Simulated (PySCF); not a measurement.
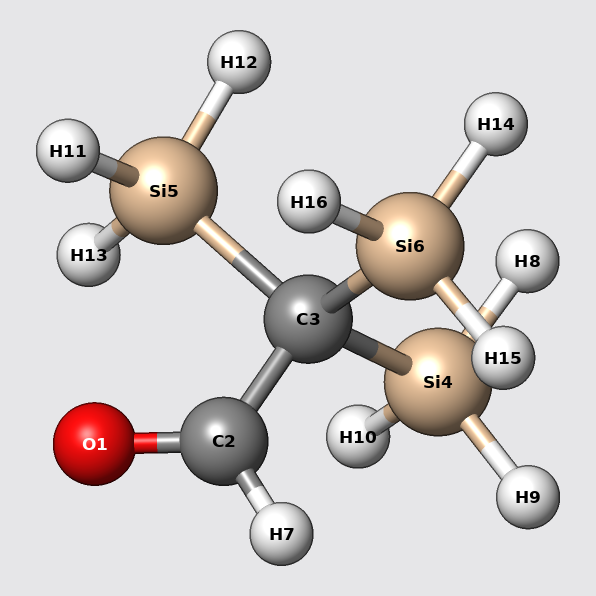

Every bond is drawn as one stick. The geometry was computed by an optimisation with GFN2-xTB. No frequency run is at hand to confirm it as a minimum. Computed with PBE0/pcSseg-1 (PySCF 2.14.0).

> Which bond has the highest Mayer bond order?

O1–C2, 1.92, at a length of 1.213 Å.

List the Mayer bond orders of O1–C2, C2–C3, C2–H7, C3–Si5, C3–Si4, Si4–H8, Si4–H9, Si5–H11, Si5–H12, Si5–H13, Si6–H14, Si6–H15, Si4–H10 (one bond of each equivalent set). Atoms whose distances differ by more than 0.02 Å in this geometry are listed apart.

| bond | Mayer order | length (Å) |
| --- | --- | --- |
| O1–C2 | 1.92 | 1.213 |
| C2–C3 | 0.98 | 1.454 |
| C2–H7 | 0.94 | 1.108 |
| C3–Si5 | 0.80 | 1.922 |
| C3–Si4 | 0.82 | 1.909 |
| Si4–H8 | 0.95 | 1.462 |
| Si4–H9 | 0.95 | 1.466 |
| Si5–H11 | 0.95 | 1.458 |
| Si5–H12 | 0.93 | 1.471 |
| Si5–H13 | 0.95 | 1.458 |
| Si6–H14 | 0.95 | 1.462 |
| Si6–H15 | 0.95 | 1.466 |
| Si4–H10 | 0.95 | 1.463 |

The geometry is semi-empirical. Around Si such bond lengths and angles can be off by a tenth of an ångström or more and by several degrees, and values that hang on the shape move with them.

The PBE0/pcSseg-1 NMR shielding run behind this (16 atoms in its input) took 30 s on one thread of Intel Xeon Platinum 8488C, with a peak memory of 0.81 GiB. The host was shared with other jobs, which can slow a run.
